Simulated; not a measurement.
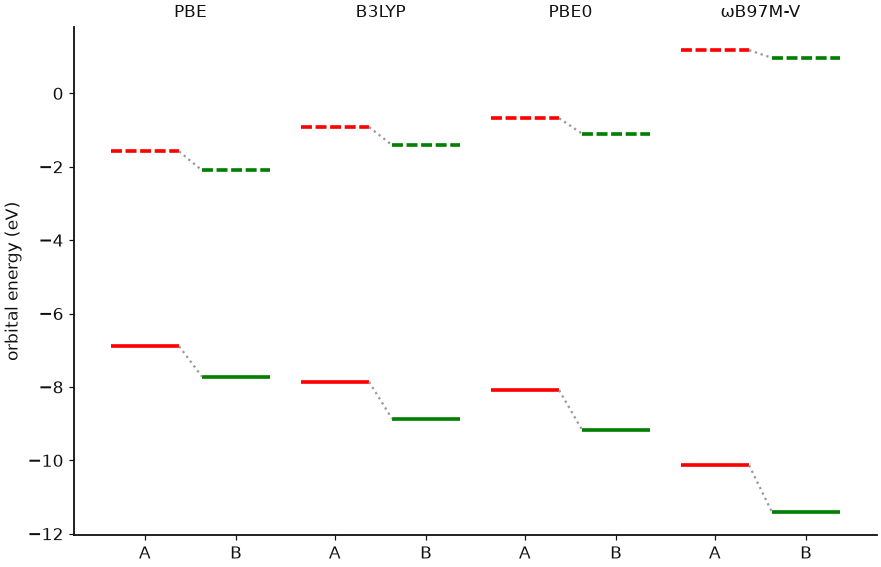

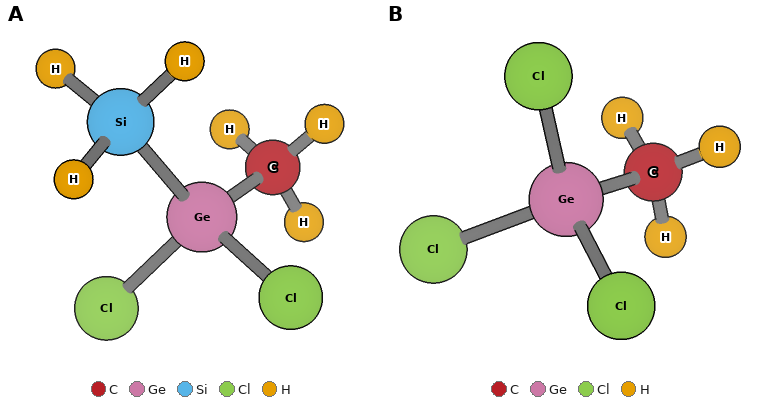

One change: A, CH₆Cl₂GeSi (SMILES [CH3][Ge]([SiH3])([Cl])[Cl]), becomes B, CH₃Cl₃Ge (SMILES [CH3][Ge]([Cl])([Cl])[Cl]). SiH₃ on Ge is replaced by Cl. HOMO (solid) and LUMO (dashed) computed in def2-TZVPP at PBE0-D4/def2-TZVP geometries, both minima by their frequencies, gas phase. Empty levels above zero depend strongly on the basis.

What does the change do to HOMO and LUMO?

Answer. PBE: the HOMO falls by 0.82 eV, the LUMO falls by 0.51 eV, and the separation goes from 5.31 to 5.62 eV. B3LYP: the HOMO falls by 1.00 eV, the LUMO falls by 0.49 eV, and the separation goes from 6.94 to 7.45 eV. PBE0: the HOMO falls by 1.08 eV, the LUMO falls by 0.42 eV, and the separation goes from 7.41 to 8.07 eV. ωB97M-V: the HOMO falls by 1.27 eV, the LUMO falls by 0.21 eV, and the separation goes from 11.31 to 12.38 eV.

Do the functionals agree on the effect?

Answer. They agree on the direction for both levels; the HOMO shift lies between −1.27 and −0.82 eV and the LUMO shift between −0.51 and −0.21 eV, while the separations themselves differ by up to 6.8 eV between functionals.
